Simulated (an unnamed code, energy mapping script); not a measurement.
# Spin model of TiBr2 in the CdI2 structure from collinear orders

Aim: the exchange couplings of TiBr2 in the CdI2 structure from the energies of a few collinear orders, and the ordering temperature that they give.

Method: PBE with U = 2.7 eV on Ti d, ortho-atomic projectors; plane waves, U on orthogonalised atomic orbitals unless named otherwise, collinear spin, no spin–orbit coupling, in the unnamed code.

## (1) The structure

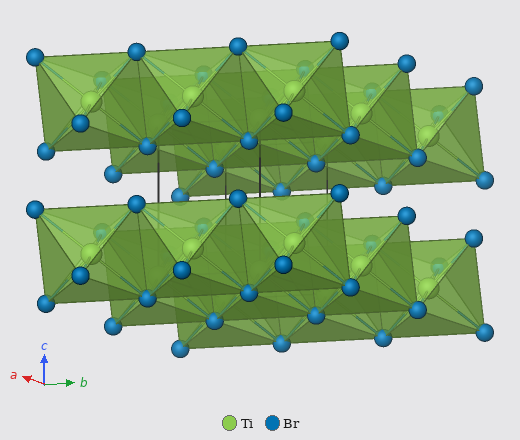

The starting structure, seen from a free direction (titanium green, bromine blue). 2×2×1 cells are drawn. Some periodic images of atoms are drawn too.

As a file:

```cif
data_structure
_symmetry_space_group_name_H-M 'P-3m1'
_symmetry_Int_Tables_number 164
_cell_length_a 3.8551
_cell_length_b 3.8551
_cell_length_c 5.9366
_cell_angle_alpha 90.000
_cell_angle_beta 90.000
_cell_angle_gamma 120.000
_cell_volume 76.41
loop_
_atom_site_label
_atom_site_type_symbol
_atom_site_symmetry_multiplicity
_atom_site_Wyckoff_symbol
_atom_site_fract_x
_atom_site_fract_y
_atom_site_fract_z
_atom_site_occupancy
Ti1 Ti 1 a 0.00000 0.00000 0.00000 1
Br1 Br 2 d 0.33333 0.66667 0.25366 1
```

This cell was built for the study (CdI2 prototype, lattice guessed from radii), not taken from an experiment; the compound need not form in this structure.

The cell was relaxed beforehand in the unnamed code under PBEsol with U = 3 eV on Ti d, ortho-atomic projectors, D3(BJ) dispersion, from parallel moments.

The U corrects the self-interaction that lets semilocal functionals spread d and f electrons too far. Its value here is typed, not computed.

## (2) Seed run in the crystal's own cell

A corrected shell can settle in several orbital fillings. One parallel run, with an occupation width a fifth wider than the orders use, therefore is to supply the occupation matrices. All orders start from them.

Input file input.yaml:

```yaml
crystal:
  lattice:
    - [3.855126754, 0.0, 0.0]
    - [-1.927563377, 3.338637704, 0.0]
    - [0.0, 0.0, 5.936630439]
  atoms:
    - { symbol: Ti, position: [0.0, 0.0, 0.0], spin: 1.0 }
    - { symbol: Br, position: [0.333333333, 0.666666667, 0.253661965] }
    - { symbol: Br, position: [0.666666667, 0.333333333, 0.746338035] }
magnetization:
  spin_polarized: true
kpoints:
  mp_grid: { grid: [8, 8, 5] }
hamiltonian:
  xc: pbe
  hubbard:
    sites: [{ species: Ti, l: d, u_eff: 2.7 }]
    projectors: ortho-atomic
scf:
  occupations: { method: fermi_dirac, width: 0.06 }
output:
  eigenvalues: true
```

Launch:

```bash
dft run input.yaml --threads 4 --pin off --max-ram 8192MiB --backend cpu --events-out ev --progress --plain --runs-dir out
```

Numbers of over 12 decimals in the logs are rounded to 6 here.

Log:

```text
Engine: dft, aarch64-unknown-linux-gnu
Pseudopotentials: kind: paw
Pseudopotential: Ti, paw, valence charge 12, recommended cutoff 420 eV (normal), Ti.paw
Pseudopotential: Br, paw, valence charge 7, recommended cutoff 420 eV (normal), Br.paw
Functional definition: PBE
  parameter kappa = 0.804
  parameter beta = 0.066725
  exchange = pbe_x(kappa = kappa, mu = beta*pi^2/3)
  correlation = pbe_c(beta = beta)
Crystal: 3 atoms, lattice volume = 76.410 Å³
Basis set: ecut = 420 eV, 1495 PW (Γ)
Bands: 18, of which v1, the nominal top of the filled ones, is band 13 counted from 1 (12 counted from 0)
Symmetry: 12 space group operations
Space group: P-3m1 (ITA 164), of the structure as read, at distance tolerance 4.2e-5 Å
Magnetic group: BNS 164.85 (UNI 1315), of the structure as read, at distance tolerance 4.2e-5 Å
k-points: 40 of 320
Non-local potential: Ti, projectors of the file, l = 0: 3, l = 1: 2, l = 2: 3, l = 3: 1
Non-local potential: Br, projectors of the file, l = 0: 2, l = 1: 2, l = 2: 2
PAW form: soft (Blöchl's): semilocal exchange-correlation on the pseudo side does not see the compensation charge
PAW one-centre angular grid: Ti, 590 points (default); XC on 64 Gauss nodes
PAW one-centre angular grid: Br, 110 points (default); XC on 64 Gauss nodes
Initial density: superposition of atomic densities (chi_scale 0.1, normalization cell, long waves kept (reshape's long-wave potential 0.07 eV rms))
Starting moments: Σ|m| = 1 μB on 1 of 3 sites
Initial wavefunctions: pseudopotential atomic-orbital guess
Functional: x = pbe(κ = 0.804, μ = 0.219515), c = pbe(β = 0.066725)
SCF iter   1: F=—  HF=-8070.562694 eV  |F-HF|=—  |Δ(HF+E_count)|=         —  Δρ=1.07e-1 (↑1.07e-1 ↓3.73e-2)  dr2=3.38e1  dr2_m=1.08e0  M=2.030 μB ∫|m|=2.558 μB  β_m=1.00  ethr=3.10e-3  ⟨swp⟩=6.1  Hψ=7438  notcnv=0
preconditioner: auto → Kerker (q_TF=auto, 2.280 Å⁻¹)  [metal: Δε(μ)=0.013 eV  Ē_g=6.979 eV  σ=0.060 eV  W_gap=0.06  n_scr=22 (ndim 8)  ℏωp=18.0 eV  f_vac=0.006  D(μ)=4.26/eV (n_scr^D=36)]
spin=Collinear: Kerker preconditioning applied to the charge; magnetization (m = ρ↑ − ρ↓) channel mixes plain (no charge-response kernel on spin).
SCF iter   2: F=—  HF=-8067.503042 eV  |F-HF|=—  |Δ(HF+E_count)|=    3.06e0  Δρ=2.10e-2 (↑2.10e-2 ↓1.87e-2)  dr2=3.40e0  dr2_m=6.27e-2  M=2.000 μB ∫|m|=2.268 μB  β_m=0.30  ethr=3.10e-3  ⟨swp⟩=3.1  Hψ=3880  notcnv=0
SCF iter   3: F=—  HF=-8067.413336 eV  |F-HF|=—  |Δ(HF+E_count)|=   8.97e-2  Δρ=2.08e-2 (↑2.08e-2 ↓1.19e-2)  dr2=1.51e0  dr2_m=8.15e-2  M=2.000 μB ∫|m|=2.192 μB  β_m=0.30  ethr=3.10e-3  ⟨swp⟩=2.3  Hψ=2195  notcnv=0
[...]
SCF iter  13: F=—  HF=-8067.938110 eV  |F-HF|=—  |Δ(HF+E_count)|=   1.03e-5  Δρ=1.71e-5 (↑1.71e-5 ↓1.42e-5)  dr2=8.91e-7  dr2_m=3.20e-8  M=2.000 μB ∫|m|=2.075 μB  β_m=0.97  ethr=3.60e-8  ⟨swp⟩=2.0  Hψ=2422  notcnv=0  defer=41
SCF iter  14: F=-8067.938110 eV  HF=-8067.938110 eV  |F-HF|=3.50e-8  |Δ(HF+E_count)|=   4.32e-7  Δρ=4.70e-6 (↑4.70e-6 ↓3.77e-6)  dr2=5.69e-8  dr2_m=2.08e-9  M=2.000 μB ∫|m|=2.075 μB  ethr=3.85e-10  ⟨swp⟩=5.2  Hψ=5940  notcnv=0
SCF 1 converged in 14 iterations: F = -8067.938110 eV  dr2 = 5.69e-8
[...]
Symmetry: 4 space group operations
k-points: 93 of 320
[...]
Starting moments: Σ|m| = 1 μB on 1 of 3 sites; this step starts from the density that it was given
[...]
spin=Collinear: Resta preconditioning applied to the charge; magnetization (m = ρ↑ − ρ↓) channel mixes plain (no charge-response kernel on spin).
[...]
SCF 2 converged in 4 iterations: F = -8067.938110 eV  dr2 = 1.62e-8
an SCF along what the orbitals of the run's state read of its open shells (or to have them read: on a GPU, or by another smearing), with 8 of the crystal's symmetry operations given up (93 k-points in place of 40), reached no lower state that the run goes on to. This is no proof of a minimum
SCF converged after 14 iterations
Magnetization: 2.0000 μB (14.0000 up, 12.0000 down)
Absolute magnetization: 2.0733 μB (∫|ρ↑−ρ↓|, with the PAW one-centre terms)
Spin contamination: 0.0063 ħ² per cell (⟨S²⟩ above its minimum at these occupations)
Per-site moments (μB) at R_I (Å): [(1.614410, 1.108522), (-0.00582071, 1.108522), (-0.00582071, 1.108522)]
Free energy (F): -8067.938110 eV
Harris-Foulkes:  -8067.938110 eV  (|F-HF|=3.50e-8)
Internal energy: -8067.938110 eV  (E = F + TS)
E sigma→0 (E₀):  -8067.938110 eV
Fermi energy:    7.638064 eV
--- Per-component energies (eV) ---
  E_band       = -244.827730
  E_kinetic    = 540.936417
  E_local      = -1787.250371  (includes V_loc(G=0)·N_el)
  E_nonlocal   = 154.474591
  E_hartree    = 687.707614
  E_xc         = -626.659524
  E_vxc        = -329.238203  (∫ρ·V_xc dr)
  E_hubbard    = 0.939798  (on-site DFT+U / exact-exchange correction)
  E_vhub       = -1.790090  (the Hubbard potential's part of the band-sum identity)
  E_paw        = -5543.480658  (= ΣΔE_a)
  E_vpaw       = -197.378262  (= ΣTr[D̂ρ^β])
  E_aug_tail   = 0.000130  (compensation charges beyond the density's cutoff)
  E_ewald      = -1494.606108
  E_smearing   = -0.000000  (= −TS)
  E_closure    = -0.000000  (closes the sum)
  Σ components = -8067.938110   (vs F -8067.938110, Δ=0.00e0)
--- Band table (eV; the first three rows and the last of 80) ---
  k-point 0 ↑: bands = [... 9 lower, 4.3147, 4.3147, 4.6966, 5.5942, 5.5942, 8.6769, 9.5265, 9.7296, ... 1 higher]
  k-point 1 ↑: bands = [... 9 lower, 4.1822, 4.2549, 4.2549, 5.5867, 5.5867, 8.6634, 9.8037, 9.8037, ... 1 higher]
  k-point 2 ↑: bands = [... 9 lower, 3.2609, 4.1491, 4.1491, 5.5747, 5.5747, 8.6446, 9.9288, 9.9288, ... 1 higher]
  k-point 39 ↓: bands = [... 9 lower, 2.7012, 3.5943, 3.6891, 9.7085, 10.5103, 10.6665, 10.8584, 11.0348, ... 1 higher]
Occupation matrices written to <dir>
```

Wall time 8.9 s (4 threads of Arm Neoverse V2, shared host); peak memory 0.82 GiB; 34 s of CPU time.

The column dr2 measures how far the density is from self-consistency, as an energy; F and HF (Harris–Foulkes) agree once it is small.

Read from the output:

| Item | Value |
| --- | --- |
| final state | ferromagnetic |
| electrons in the corrected shells | 2.718 e |
| largest moment | 1.614 μB |

## (3) Order 1: parallel, cell A of 6 atoms

The parallel order is the zero of energy for this cell and mesh.

Input file input.yaml:

```yaml
crystal:
  lattice:
    - [-3.855126754, 0.0, 0.0]
    - [0.0, 0.0, -5.936630439]
    - [0.0, -6.677275408, 0.0]
  atoms:
    - { symbol: Ti, position: [0.5, 0.0, 0.5], spin: 1.0 }
    - { symbol: Ti, position: [0.0, 0.0, 0.0], spin: 1.0 }
    - { symbol: Br, position: [0.500000001, 0.746338035, 0.166666666] }
    - { symbol: Br, position: [0.0, 0.746338035, 0.666666666] }
    - { symbol: Br, position: [0.0, 0.253661965, 0.333333334] }
    - { symbol: Br, position: [0.499999999, 0.253661965, 0.833333334] }
magnetization:
  spin_polarized: true
kpoints:
  mp_grid: { grid: [7, 5, 4] }
hamiltonian:
  xc: pbe
  hubbard:
    sites:
      - { species: Ti, l: d, u_eff: 2.7 }
      - { site: 0, l: d, u_eff: 2.7, starting_ns: [{ spin: up, occupation_matrix: ti1_major }, { spin: down, occupation_matrix: ti1_minor }] }
      - { site: 1, l: d, u_eff: 2.7, starting_ns: [{ spin: up, occupation_matrix: ti1_major }, { spin: down, occupation_matrix: ti1_minor }] }
    projectors: ortho-atomic
    occupation_matrices:
      ti1_major:
        matrix:
          - [0.058, 0.0, 0.0, 0.0, 0.0]
          - [0.0, 0.555, 0.0, 0.0, -0.409]
          - [0.0, 0.0, 0.555, -0.409, 0.0]
          - [0.0, 0.0, -0.409, 0.588, 0.0]
          - [0.0, -0.409, 0.0, 0.0, 0.588]
      ti1_minor:
        matrix:
          - [0.036, 0.0, 0.0, 0.0, 0.0]
          - [0.0, 0.098, 0.0, 0.0, 0.05]
          - [0.0, 0.0, 0.098, 0.05, 0.0]
          - [0.0, 0.0, 0.05, 0.071, 0.0]
          - [0.0, 0.05, 0.0, 0.0, 0.071]
scf:
  occupations: { method: fermi_dirac, width: 0.05 }
output:
  eigenvalues: true
```

Log:

```text
[...]
Crystal: 6 atoms, lattice volume = 152.819 Å³
Basis set: ecut = 420 eV, 2989 PW (Γ)
Bands: 33, of which v1, the nominal top of the filled ones, is band 26 counted from 1 (25 counted from 0)
Symmetry: 8 space group operations
[...]
k-points: 44 of 140
[...]
Starting moments: Σ|m| = 2 μB on 2 of 6 sites
[...]
SCF iter   1: F=—  HF=-16142.834557 eV  |F-HF|=—  |Δ(HF+E_count)|=         —  Δρ=9.62e-2 (↑9.62e-2 ↓3.72e-2)  dr2=5.49e1  dr2_m=1.77e0  M=4.018 μB ∫|m|=4.287 μB  β_m=1.00  ethr=3.10e-3  ⟨swp⟩=8.1  Hψ=13798  notcnv=0
[...]
SCF iter  15: F=-16135.876266 eV  HF=-16135.876266 eV  |F-HF|=2.02e-9  |Δ(HF+E_count)|=   2.45e-8  Δρ=4.37e-7 (↑4.37e-7 ↓4.17e-7)  dr2=1.25e-9  dr2_m=2.93e-11  M=4.000 μB ∫|m|=4.150 μB  ethr=5.10e-11  ⟨swp⟩=1.0  Hψ=7515  notcnv=0
SCF 1 converged in 15 iterations: F = -16135.876266 eV  dr2 = 1.25e-9
[...]
SCF converged after 15 iterations
an eigenvalue changed by more than its tolerance at an iteration that met the thresholds in force, so the SCF went on 1 time: the last check found none over its tolerance
Magnetization: 4.0000 μB (28.0000 up, 24.0000 down)
Absolute magnetization: 4.1470 μB (∫|ρ↑−ρ↓|, with the PAW one-centre terms)
[...]
Per-site moments (μB) at R_I (Å): [(1.614409, 1.108522), (1.614409, 1.108522), (-0.00581739, 1.108522), (-0.00581739, 1.108522), (-0.00581739, 1.108522), (-0.00581739, 1.108522)]
Free energy (F): -16135.876266 eV
[...]
Internal energy: -16135.876266 eV  (E = F + TS)
E sigma→0 (E₀):  -16135.876266 eV
Fermi energy:    7.633339 eV
[...]
--- Specified on-site occupations, and those of the state reported ---
  electrons in the specified blocks: 5.4360 specified, 5.4366 found
  site 1 (l=d) ↑: largest change of an orbital's occupation 0.0004; electrons 2.3440 specified, 2.3442 found; spectral distance 0.0007
[...]
site 0 (l=d) ↓: largest change of an orbital's occupation 0.0004; electrons 0.3740 specified, 0.3741 found; spectral distance 0.0004
[...]
--- Band table (eV; the first three rows and the last of 88) ---
  k-point 0 ↑: bands = [... 22 lower, 4.3147, 4.6966, 5.5942, 5.5942, 5.7003, 6.5391, 8.6769, 8.9531, ... 3 higher]
  k-point 1 ↑: bands = [... 22 lower, 4.0685, 4.5601, 5.6948, 5.7205, 5.8114, 6.4366, 8.7650, 8.9399, ... 3 higher]
  k-point 2 ↑: bands = [... 22 lower, 4.1341, 4.1341, 5.7396, 5.7396, 6.1669, 6.1669, 8.8592, 8.8592, ... 3 higher]
  k-point 43 ↓: bands = [... 22 lower, 3.7383, 3.8919, 9.3575, 9.4647, 10.3833, 10.4417, 10.4621, 10.5977, ... 3 higher]
Occupation matrices written to <dir>
```

Run time: 10 s. Hardware: 4 threads; peak memory 0.72 GiB; 40 s of CPU time.

Spin moment in the sphere by atom:

```csv
atom,spin moment in the sphere (μB)
Ti1,1.61
Ti2,1.61
Br3,-0.01
Br4,-0.01
Br5,-0.01
Br6,-0.01
```

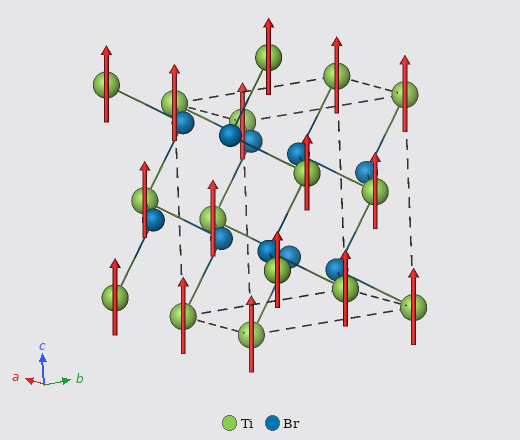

Spin moment in the sphere as arrows, the longest 1.61 μB. Up and down stand for the sign. Arrows give size and sign along the axis of quantisation, drawn up and down the page. 2×1×1 cells are drawn. Some periodic images of atoms are drawn too.

The run ends ferromagnetic.

## (4) Compensated +− start in cell A (6 atoms)

This order reverses 4 of the 6 neighbours at 3.85 Å, 0 of the 2 neighbours at 5.94 Å and 4 of the 6 neighbours at 6.68 Å, counted for an average magnetic atom.

input.yaml, as its differences from that of step 3:

```diff
@@ -7,3 +7,3 @@
     - { symbol: Ti, position: [0.5, 0.0, 0.5], spin: 1.0 }
-    - { symbol: Ti, position: [0.0, 0.0, 0.0], spin: 1.0 }
+    - { symbol: Ti, position: [0.0, 0.0, 0.0], spin: -1.0 }
     - { symbol: Br, position: [0.500000001, 0.746338035, 0.166666666] }
@@ -22,3 +22,3 @@
       - { site: 0, l: d, u_eff: 2.7, starting_ns: [{ spin: up, occupation_matrix: ti1_major }, { spin: down, occupation_matrix: ti1_minor }] }
-      - { site: 1, l: d, u_eff: 2.7, starting_ns: [{ spin: up, occupation_matrix: ti1_major }, { spin: down, occupation_matrix: ti1_minor }] }
+      - { site: 1, l: d, u_eff: 2.7, starting_ns: [{ spin: up, occupation_matrix: ti1_minor }, { spin: down, occupation_matrix: ti1_major }] }
     projectors: ortho-atomic
```

Log:

```text
[...]
Crystal: 6 atoms, lattice volume = 152.819 Å³
Basis set: ecut = 420 eV, 2989 PW (Γ)
Bands: 33, of which v1, the nominal top of the filled ones, is band 26 counted from 1 (25 counted from 0)
Symmetry: 4 space group operations
[...]
k-points: 44 of 140
[...]
Starting moments: Σ|m| = 2 μB on 2 of 6 sites
Starting magnetic order: antiferromagnet; a translation exchanges its spin sublattices: spin-degenerate at every k-point
[...]
the translation (0.5, 0, 0.5) carries every atom to within crystal.symmetry.tolerance of an atom of its element with the starting moment reversed, but both spin channels are solved: the dense FFT box has an odd point count along it
SCF iter   1: F=—  HF=-16142.805691 eV  |F-HF|=—  |Δ(HF+E_count)|=         —  Δρ=7.26e-2 (↑7.26e-2 ↓7.26e-2)  dr2=5.47e1  dr2_m=1.72e0  M=0.000 μB ∫|m|=4.266 μB  β_m=1.00  ethr=3.10e-3  ⟨swp⟩=8.1  Hψ=13821  notcnv=0
[...]
SCF iter  20: F=-16135.928240 eV  HF=-16135.928240 eV  |F-HF|=3.90e-9  |Δ(HF+E_count)|=   1.06e-7  Δρ=1.10e-6 (↑1.10e-6 ↓1.10e-6)  dr2=1.91e-9  dr2_m=7.85e-10  M=-0.000 μB ∫|m|=4.047 μB  ethr=3.02e-11  ⟨swp⟩=1.4  Hψ=8725  notcnv=0
SCF 1 converged in 20 iterations: F = -16135.928240 eV  dr2 = 1.91e-9
[...]
SCF converged after 20 iterations
[...]
Magnetization: -0.0000 μB (26.0000 up, 26.0000 down)
Absolute magnetization: 4.0375 μB (∫|ρ↑−ρ↓|, with the PAW one-centre terms)
[...]
Per-site moments (μB) at R_I (Å): [(1.584929, 1.108522), (-1.584928, 1.108522), (0.00240073, 1.108522), (-0.00240146, 1.108522), (-0.00240146, 1.108522), (0.00240073, 1.108522)]
Free energy (F): -16135.928240 eV
[...]
Internal energy: -16135.928240 eV  (E = F + TS)
E sigma→0 (E₀):  -16135.928240 eV
Fermi energy:    7.494204 eV
[...]
--- Specified on-site occupations, and those of the state reported ---
  electrons in the specified blocks: 5.4360 specified, 5.4389 found
[...]
--- Band table (eV; the first three rows and the last of 88) ---
  k-point 0 ↑: bands = [... 22 lower, 4.3302, 4.6888, 5.7191, 6.0304, 8.6410, 9.2561, 9.6741, 9.6987, ... 3 higher]
  k-point 1 ↑: bands = [... 22 lower, 4.1446, 4.5640, 5.7769, 6.0977, 8.7207, 9.2647, 9.7173, 9.7597, ... 3 higher]
  k-point 2 ↑: bands = [... 22 lower, 4.1294, 4.2013, 5.8107, 6.1567, 8.7953, 9.2423, 9.7410, 9.8061, ... 3 higher]
  k-point 43 ↓: bands = [... 22 lower, 3.6895, 3.8611, 6.0456, 6.1894, 8.9069, 9.6685, 9.7755, 9.9118, ... 3 higher]
Occupation matrices written to <dir>
```

It took 13 s on 4 threads; peak memory 0.74 GiB.

Spin moment in the sphere by atom:

| atom | spin moment in the sphere (μB) |
| --- | --- |
| Ti1 | 1.58 |
| Ti2 | -1.58 |
| Br3 | 0.00 |
| Br4 | 0.00 |
| Br5 | 0.00 |
| Br6 | 0.00 |

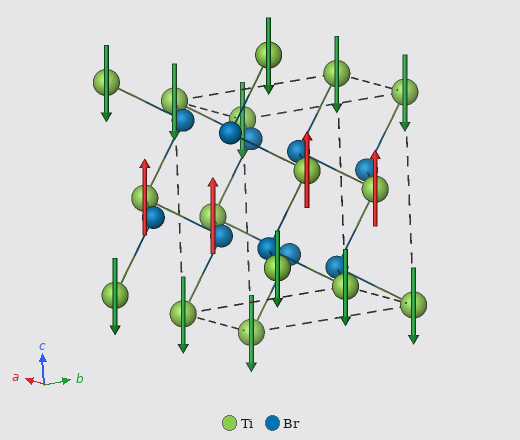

Spin moment in the sphere as arrows, the longest 1.58 μB. Up and down stand for the sign. Arrows give size and sign along the axis of quantisation, drawn up and down the page. The two directions have two colours. 2×1×1 cells are drawn. Some periodic images of atoms are drawn too.

The run ends antiferromagnetic, 25.99 meV a magnetic atom below the parallel order of its cell.

## (5) Parallel start in cell B (6 atoms)

A new cell needs its own zero of energy.

This run holds the same structure in another cell (b 5.937 → 3.855 Å, c 6.677 → 11.873 Å, γ 90.0 → 120.0°).

Input file input.yaml:

```yaml
crystal:
  lattice:
    - [3.855126754, 0.0, 0.0]
    - [-1.927563377, 3.338637704, 0.0]
    - [0.0, 0.0, 11.873260878]
  atoms:
    - { symbol: Ti, position: [0.0, 0.0, 0.0], spin: 1.0 }
    - { symbol: Ti, position: [0.0, 0.0, 0.5], spin: 1.0 }
    - { symbol: Br, position: [0.333333333, 0.666666667, 0.126830982] }
    - { symbol: Br, position: [0.333333333, 0.666666667, 0.626830982] }
    - { symbol: Br, position: [0.666666667, 0.333333333, 0.373169018] }
    - { symbol: Br, position: [0.666666667, 0.333333333, 0.873169018] }
magnetization:
  spin_polarized: true
kpoints:
  mp_grid: { grid: [8, 8, 3] }
hamiltonian:
  xc: pbe
  hubbard:
    sites:
      - { species: Ti, l: d, u_eff: 2.7 }
      - { site: 0, l: d, u_eff: 2.7, starting_ns: [{ spin: up, occupation_matrix: ti1_major }, { spin: down, occupation_matrix: ti1_minor }] }
      - { site: 1, l: d, u_eff: 2.7, starting_ns: [{ spin: up, occupation_matrix: ti1_major }, { spin: down, occupation_matrix: ti1_minor }] }
    projectors: ortho-atomic
    occupation_matrices:
      ti1_major:
        matrix:
          - [0.058, 0.0, 0.0, 0.0, 0.0]
          - [0.0, 0.555, 0.0, 0.0, -0.409]
          - [0.0, 0.0, 0.555, -0.409, 0.0]
          - [0.0, 0.0, -0.409, 0.588, 0.0]
          - [0.0, -0.409, 0.0, 0.0, 0.588]
      ti1_minor:
        matrix:
          - [0.036, 0.0, 0.0, 0.0, 0.0]
          - [0.0, 0.098, 0.0, 0.0, 0.05]
          - [0.0, 0.0, 0.098, 0.05, 0.0]
          - [0.0, 0.0, 0.05, 0.071, 0.0]
          - [0.0, 0.05, 0.0, 0.0, 0.071]
scf:
  occupations: { method: fermi_dirac, width: 0.05 }
output:
  eigenvalues: true
```

Log:

```text
[...]
Crystal: 6 atoms, lattice volume = 152.819 Å³
Basis set: ecut = 420 eV, 3015 PW (Γ)
Bands: 33, of which v1, the nominal top of the filled ones, is band 26 counted from 1 (25 counted from 0)
Symmetry: 24 space group operations
[...]
k-points: 25 of 192
[...]
Starting moments: Σ|m| = 2 μB on 2 of 6 sites
[...]
k-point 0 ↑: bands = [... 22 lower, 4.3147, 4.6966, 5.5726, 5.5726, 5.5942, 5.5942, 8.6418, 8.6769, ... 3 higher]
  k-point 1 ↑: bands = [... 22 lower, 4.2718, 4.3246, 5.5780, 5.5780, 5.5888, 5.5888, 8.6493, 8.6670, ... 3 higher]
  k-point 2 ↑: bands = [... 22 lower, 4.0684, 4.5601, 5.6752, 5.6948, 5.8002, 5.8114, 8.7650, 8.8157, ... 3 higher]
  k-point 24 ↓: bands = [... 22 lower, 3.4907, 3.6305, 9.6395, 9.6904, 10.3528, 10.4554, 10.5818, 10.6711, ... 3 higher]
Occupation matrices written to <dir>
[key lines of the parts left out:]
SCF converged after 15 iterations
Magnetization: 4.0000 μB (28.0000 up, 24.0000 down)
Free energy (F): -16135.876214 eV
Fermi energy:    7.634501 eV
```

Run time: 5.7 s. Hardware: 4 threads; peak memory 0.62 GiB.

The run ends ferromagnetic. For each magnetic atom its energy differs from the parallel run of the first cell by 0.03 meV, an error that one common reference would have brought in.

(Part 1 of 2 ends here.)

[Logs and program files are shortened in this print: banners, set-up blocks, solver, clock and traceback lines can be left out without a mark of their own.]

[Logs are printed without paths, hosts, clocks, repeated set-up lines and the standing remarks that a program may print on its own settings, such as how far it seeks lower states.]

[Hosts, paths, dates, database ids (printed as entryN), source tags and the programs' standing remarks are cut or masked in the printed files.]

[Where a cell is said to come from a database of computed structures, the database is the Materials Project.]
